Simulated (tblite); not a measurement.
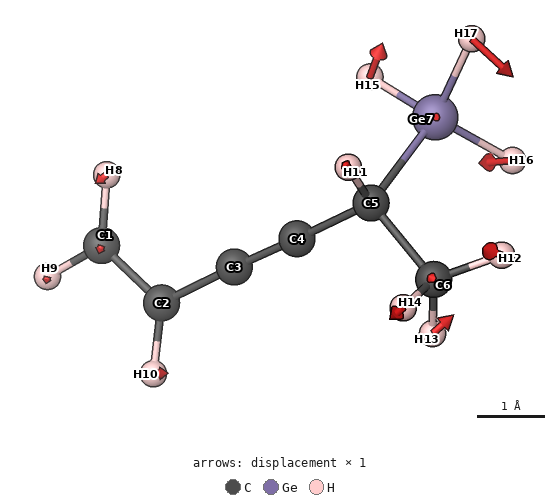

A relaxation of C₆H₁₀Ge. The starting structure is drawn; red arrows show the displacements, at their true length. The two geometries are superimposed by the best rigid fit.

The picture is a ball-and-stick view, seen at a tilt.

Computed with tblite, GFN2-xTB geometry optimisation, gas phase. 

Q: Which element moves most?

A: Hydrogen: up to 0.88 Å, against 0.16 Å for carbon.

Q: What happened in the run?

A: After 113 geometry steps the energy has fallen by 8.82 kcal/mol. The largest move after the best rigid fit is that of H17, 0.88 Å. By element the largest moves are H 0.88 Å, C 0.16 Å, Ge 0.09 Å. Some distances before and after: C5–Ge7 1.947 → 1.999 Å, Ge7–H17 1.548 → 1.500 Å, Ge7–H15 1.539 → 1.495 Å, C6–H14 1.123 → 1.089 Å. Among the angles between lasting bonds that change: C2–C1–H9 114.9° → 121.6°, C3–C2–H10 121.9° → 115.3°, C5–C6–H14 104.3° → 110.7°. Among other motions, groups turn about C5–Ge7 by about 35°, C5–C6 by about 25°. Cost: 1.1 s on 1 thread of Arm Neoverse N1, on a shared host.
